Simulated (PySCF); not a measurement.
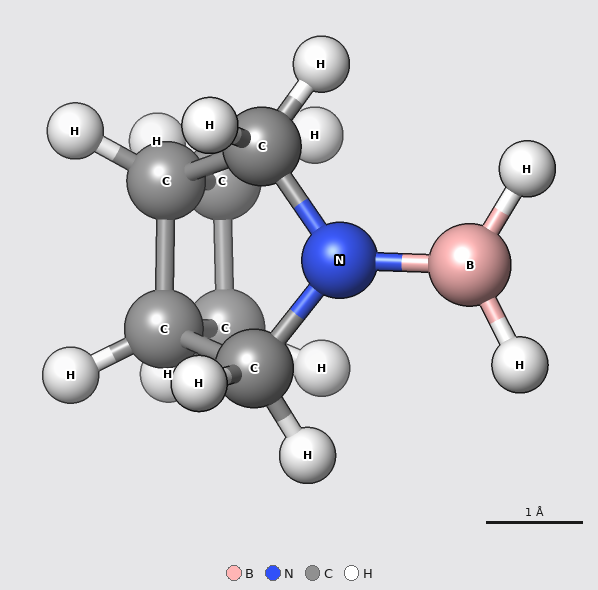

Fig. 1: The structure (ball-and-stick view, seen at a tilt). Bond lengths as drawn: B–H 1.17 Å, B–N 1.37 Å, C–C 1.53 to 1.54 Å, C–H 1.09 to 1.10 Å and C–N 1.45 Å.

C$_{6}$H$_{12}$BN: spin–spin coupling calculation

The run: spin–spin coupling calculation of C$_{6}$H$_{12}$BN. Method and program: PBE0/cc-pVDZ indirect spin-spin coupling, non-relativistic, gas phase (PySCF 2.14.0).

The geometry comes from this level: GFN2-xTB. It belongs to a series of runs on one base structure; here: PBE0/cc-pVDZ; aux def2-universal-jkfit.

What the program printed:
```
final grid: 153912 points
cycle   1  E = -315.0606072625  dE =  1.161e+00  |g| = 3.479e-01  |ddm| = 8.281e+00
cycle   2  E = -315.0618220622  dE = -1.215e-03  |g| = 3.682e-01  |ddm| = 1.568e+00
cycle   3  E = -315.0969440719  dE = -3.512e-02  |g| = 6.760e-02  |ddm| = 7.152e-01
cycle   4  E = -315.0978651554  dE = -9.211e-04  |g| = 2.656e-02  |ddm| = 1.283e-01
cycle   5  E = -315.0980105610  dE = -1.454e-04  |g| = 1.031e-02  |ddm| = 4.909e-02
cycle   6  E = -315.0980343409  dE = -2.378e-05  |g| = 1.637e-03  |ddm| = 1.646e-02
cycle   7  E = -315.0980350584  dE = -7.176e-07  |g| = 3.850e-04  |ddm| = 3.571e-03
cycle   8  E = -315.0980350937  dE = -3.530e-08  |g| = 1.026e-04  |ddm| = 7.243e-04
cycle   9  E = -315.0980350963  dE = -2.565e-09  |g| = 2.314e-05  |ddm| = 1.905e-04
cycle  10  E = -315.0980350964  dE = -1.199e-10  |g| = 5.949e-06  |ddm| = 4.375e-05
converged SCF energy = -315.0980350964

Indirect spin-spin couplings (Hz)
  i      j    bonds     total        FC       PSO       DSO        SD
  0 B    1 N    1    -30.307   -32.583     2.946    -0.111    -0.560
  0 B    2 C    2      1.473     1.701    -0.161    -0.065    -0.002
  0 B    3 C    3      1.467     1.519     0.056    -0.090    -0.018
  0 B    6 C    3      1.375     1.424     0.060    -0.089    -0.019
  0 B    7 C    2      1.325     1.555    -0.164    -0.065    -0.001
  0 B    8 H    1    111.523   111.435    -1.214     0.814     0.488
  0 B    9 H    1    111.240   111.152    -1.214     0.813     0.489
  0 B   10 H    3      2.525     2.805     0.160    -0.418    -0.021
  0 B   11 H    3      2.612     2.853    -0.235     0.031    -0.036
  0 B   15 H    5      0.174     0.082    -0.122     0.176     0.039
  0 B   18 H    3      2.611     2.853    -0.237     0.033    -0.037
  0 B   19 H    3      2.516     2.799     0.166    -0.427    -0.022
  1 N    2 C    1    -15.312   -14.908     0.264    -0.124    -0.545
  1 N    3 C    2     -0.593    -0.745     0.149    -0.030     0.032
  1 N    4 C    3      0.066     0.072    -0.009    -0.009     0.012
  1 N    5 C    3      0.044     0.048    -0.007    -0.013     0.015
  1 N    6 C    2     -0.588    -0.744     0.152    -0.031     0.034
  1 N    7 C    1    -15.295   -14.912     0.281    -0.124    -0.540
  1 N    8 H    2     -0.162    -0.778     0.610     0.022    -0.016
  1 N    9 H    2     -0.160    -0.776     0.610     0.022    -0.016
  1 N   10 H    2      1.324     1.397    -0.067    -0.007     0.001
  1 N   11 H    2     -0.868    -0.836    -0.009    -0.003    -0.020
  1 N   12 H    3     -2.463    -2.523    -0.089     0.153    -0.004
  1 N   17 H    3     -2.576    -2.640    -0.090     0.158    -0.004
  1 N   18 H    2     -0.907    -0.875    -0.009    -0.002    -0.020
  1 N   19 H    2      1.295     1.368    -0.066    -0.005    -0.001
  2 C    3 C    1     55.179    55.554    -0.666     0.290         -
  2 C    4 C    2     -2.332    -2.226    -0.141     0.035         -
  2 C    5 C    3      0.397     0.408     0.016    -0.027         -
  2 C    6 C    2      0.504     0.589    -0.142     0.056         -
  2 C    7 C    2     -1.330    -1.148    -0.221     0.039         -
  2 C    8 H    3      6.120     6.323     0.178    -0.381         -
  2 C    9 H    3      5.085     5.104    -0.091     0.071         -
  2 C   10 H    1    149.321   148.055     0.187     1.079         -
  2 C   11 H    1    146.938   145.804     0.050     1.084         -
  2 C   12 H    2      0.525     0.610    -0.060    -0.026         -
  2 C   13 H    3      5.395     5.343    -0.189     0.242         -
  2 C   14 H    3      4.064     4.192     0.178    -0.305         -
  2 C   15 H    4     -0.155    -0.109     0.072    -0.118         -
  2 C   16 H    4     -0.367    -0.248     0.281    -0.401         -
  2 C   17 H    3      2.437     2.558     0.202    -0.324         -
  2 C   18 H    3      5.475     5.654     0.317    -0.496         -
  2 C   19 H    3      0.594     0.627    -0.022    -0.011         -
  3 C    4 C    1     47.870    46.857     0.747     0.266         -
  3 C    5 C    2     -6.970    -6.900    -0.141     0.072         -
  3 C    6 C    1     49.441    48.492     0.648     0.302         -
  3 C    7 C    2      0.610     0.703    -0.149     0.056         -
  3 C    9 H    4     -0.336    -0.276     0.113    -0.173         -
  3 C   10 H    2      0.022     0.102    -0.131     0.051         -
  3 C   11 H    2     -1.417    -1.419    -0.003     0.005         -
  3 C   12 H    1    143.340   141.957     0.207     1.176         -
  3 C   13 H    2     -2.113    -2.385     0.311    -0.039         -
  3 C   14 H    2     -1.655    -1.856     0.258    -0.056         -
  3 C   15 H    3      2.629     2.807     0.083    -0.260         -
  3 C   16 H    3      2.643     2.817     0.137    -0.310         -
  3 C   17 H    2     -1.289    -1.475     0.251    -0.066         -
  3 C   18 H    3      6.824     6.951     0.260    -0.387         -
  3 C   19 H    3      0.941     0.947     0.075    -0.082         -
  4 C    5 C    1     46.348    45.150     0.965     0.232         -
  4 C    6 C    2     -6.537    -6.464    -0.145     0.072         -
  4 C    7 C    3      0.831     0.846     0.021    -0.036         -
  4 C   10 H    3      6.132     6.268     0.245    -0.382         -
  4 C   11 H    3      5.243     5.173    -0.073     0.142         -
  4 C   12 H    2     -1.575    -1.721     0.273    -0.127         -
  4 C   13 H    1    144.415   143.045     0.391     0.979         -
  4 C   14 H    1    145.311   143.909     0.478     0.923         -
  4 C   15 H    2     -2.384    -2.605     0.330    -0.109         -
  4 C   16 H    2     -2.480    -2.692     0.376    -0.164         -
  4 C   17 H    3      2.955     3.114     0.169    -0.327         -
  4 C   18 H    4     -0.322    -0.253     0.187    -0.256         -
  4 C   19 H    4     -0.383    -0.273     0.283    -0.393         -
  5 C    6 C    1     48.014    47.000     0.747     0.267         -
  5 C    7 C    2     -2.222    -2.136    -0.122     0.036         -
  5 C   10 H    4     -0.437    -0.326     0.286    -0.397         -
  5 C   11 H    4     -0.300    -0.242     0.164    -0.222         -
  5 C   12 H    3      4.014     4.194     0.184    -0.365         -
  5 C   13 H    2     -2.219    -2.435     0.342    -0.126         -
  5 C   14 H    2     -2.597    -2.816     0.369    -0.150         -
  5 C   15 H    1    144.912   143.529     0.386     0.997         -
  5 C   16 H    1    144.845   143.456     0.465     0.924         -
  5 C   17 H    2     -1.555    -1.708     0.276    -0.123         -
  5 C   18 H    3      4.921     4.850    -0.062     0.133         -
  5 C   19 H    3      6.234     6.369     0.255    -0.389         -
  6 C    7 C    1     55.085    55.493    -0.698     0.291         -
  6 C    8 H    4     -0.356    -0.298     0.113    -0.171         -
  6 C   10 H    3      0.676     0.689     0.094    -0.107         -
  6 C   11 H    3      6.396     6.520     0.254    -0.378         -
  6 C   12 H    2     -1.335    -1.515     0.251    -0.070         -
  6 C   13 H    3      3.855     4.053     0.113    -0.311         -
  6 C   14 H    3      1.699     1.843     0.115    -0.260         -
  6 C   15 H    2     -2.225    -2.513     0.305    -0.017         -
  6 C   16 H    2     -1.469    -1.662     0.261    -0.067         -
  6 C   17 H    1    143.363   141.978     0.205     1.179         -
  6 C   18 H    2     -1.365    -1.360    -0.009     0.004         -
  6 C   19 H    2      0.009     0.089    -0.127     0.048         -
  7 C    8 H    3      5.096     5.116    -0.094     0.073         -
  7 C    9 H    3      6.148     6.352     0.178    -0.382         -
  7 C   10 H    3      0.542     0.579    -0.017    -0.020         -
  7 C   11 H    3      5.365     5.544     0.315    -0.494         -
  7 C   12 H    3      2.017     2.136     0.182    -0.301         -
  7 C   14 H    4     -0.343    -0.226     0.278    -0.395         -
  7 C   15 H    3      5.513     5.452    -0.204     0.265         -
  7 C   16 H    3      3.243     3.360     0.169    -0.286         -
  7 C   17 H    2      0.652     0.738    -0.052    -0.034         -
  7 C   18 H    1    146.873   145.739     0.049     1.085         -
  7 C   19 H    1    149.028   147.761     0.185     1.082         -
  8 H    9 H    2      3.836     4.638     1.082    -1.885         -
  8 H   10 H    4     -1.875    -1.391     0.883    -1.367         -
  8 H   11 H    4     -0.743    -0.223     0.713    -1.233         -
  8 H   14 H    6     -0.312     0.011     0.712    -1.036         -
  8 H   15 H    6      0.240     0.061    -0.476     0.654         -
  8 H   16 H    6     -0.229     0.009     0.534    -0.772         -
  8 H   17 H    5     -0.193     0.135     0.758    -1.086         -
  8 H   19 H    4     -1.367    -1.153     0.400    -0.615         -
  9 H   10 H    4     -1.387    -1.180     0.385    -0.591         -
  9 H   12 H    5     -0.190     0.140     0.763    -1.092         -
  9 H   13 H    6      0.194     0.045    -0.393     0.542         -
  9 H   14 H    6     -0.241     0.014     0.572    -0.827         -
  9 H   16 H    6     -0.320    -0.001     0.696    -1.015         -
  9 H   18 H    4     -0.709    -0.189     0.714    -1.235         -
  9 H   19 H    4     -1.824    -1.337     0.890    -1.377         -
 10 H   11 H    2    -11.080   -10.698     1.462    -1.844         -
 10 H   12 H    3      4.461     4.221    -0.272     0.512         -
 10 H   13 H    4     -0.641    -0.207     0.974    -1.409         -
 10 H   15 H    5     -0.444     0.012     1.102    -1.558         -
 10 H   16 H    5     -0.469     0.001     1.150    -1.620         -
 10 H   17 H    4     -0.501    -0.250     0.528    -0.778         -
 10 H   18 H    4     -1.272    -0.665     1.302    -1.908         -
 10 H   19 H    4     -0.816    -1.101    -0.690     0.975         -
 11 H   12 H    3      0.054     0.396     0.746    -1.087         -
 11 H   14 H    4     -0.467    -0.218     0.538    -0.787         -
 11 H   16 H    5     -0.462    -0.008     1.060    -1.514         -
 11 H   17 H    4     -1.061    -0.418     1.377    -2.020         -
 11 H   18 H    4     -0.193     0.402     1.385    -1.980         -
 11 H   19 H    4     -1.285    -0.676     1.305    -1.914         -
 12 H   13 H    3      2.002     2.630     1.301    -1.929         -
 12 H   14 H    3      6.080     5.885    -0.086     0.281         -
 12 H   15 H    4     -1.446    -0.675     1.484    -2.255         -
 12 H   16 H    4      0.461     0.858     0.787    -1.184         -
 12 H   17 H    3      4.852     4.725    -0.007     0.134         -
 12 H   18 H    4     -1.079    -0.443     1.361    -1.998         -
 12 H   19 H    4     -0.442    -0.235     0.427    -0.634         -
 13 H   14 H    2    -11.662   -11.213     1.714    -2.163         -
 13 H   15 H    3      6.694     6.444    -0.182     0.432         -
 13 H   16 H    3      3.017     3.685     1.388    -2.056         -
 13 H   17 H    4     -1.422    -0.656     1.482    -2.248         -
 13 H   18 H    5     -0.191     0.044     0.578    -0.813         -
 13 H   19 H    5     -0.460    -0.004     1.111    -1.568         -
 14 H   15 H    3      4.155     4.866     1.463    -2.174         -
 14 H   16 H    3      7.273     7.095     0.011     0.168         -
 14 H   18 H    5     -0.454    -0.005     1.062    -1.511         -
 14 H   19 H    5     -0.388     0.060     1.107    -1.555         -
 15 H   16 H    2    -11.701   -11.259     1.693    -2.134         -
 15 H   17 H    3      2.747     3.417     1.377    -2.047         -
 15 H   19 H    4     -0.683    -0.227     1.022    -1.478         -
 16 H   17 H    3      5.927     5.741    -0.067     0.252         -
 16 H   18 H    4     -0.415    -0.213     0.433    -0.635         -
 16 H   19 H    4     -0.294     0.148     1.048    -1.490         -
 17 H   18 H    3      0.045     0.357     0.698    -1.010         -
 17 H   19 H    3      3.956     3.753    -0.207     0.411         -
 18 H   19 H    2    -10.861   -10.473     1.473    -1.861         -
```

This output came from the following input.

Input file:
```
{"job": {"kind": "j", "xc": "PBE0", "basis": "cc-pVDZ", "scf": {"aux": "def2-universal-jkfit"}}, "charge": 0, "multiplicity": 1}
B      2.365632    -0.494535    -0.640696
N      1.301393     0.226321    -0.156066
C      0.402233     1.073325    -0.916688
C     -0.984079     0.815302    -0.324065
C     -1.630428    -0.516339    -0.741765
C     -1.289870    -1.115556     0.631425
C     -0.702377     0.234354     1.079009
C      0.818917     0.251105     1.211068
H      2.991232    -1.155344     0.099152
H      2.622113    -0.436130    -1.783249
H      0.674062     2.128789    -0.773262
H      0.462360     0.841349    -1.979393
H     -1.631124     1.688374    -0.389994
H     -1.147683    -1.005108    -1.585420
H     -2.698085    -0.442295    -0.938757
H     -0.552810    -1.915397     0.594499
H     -2.148844    -1.450537     1.208715
H     -1.205090     0.702191     1.923377
H      1.206961    -0.597683     1.772960
H      1.140338     1.178493     1.706113
```

The first line tells a small driver script what to run in PySCF; the rest is the geometry in Å.

Run as:
```bash
OMP_NUM_THREADS=1 python <driver script> task.json out
```

Summary:

```tsv
quantity	value
outcome	converged
total energy	−315.098035 hartree
HOMO	−7.29 eV
LUMO	0.40 eV
dipole moment	2.32 D
hardware	1 CPU thread, shared host
wall time	48 s
peak memory	0.88 GiB
```

Notes:

Settings chosen away from the usual ones: PBE0/cc-pVDZ; aux def2-universal-jkfit.

Hardware used: one thread of Intel Xeon Platinum 8488C. The machine was shared with other jobs.
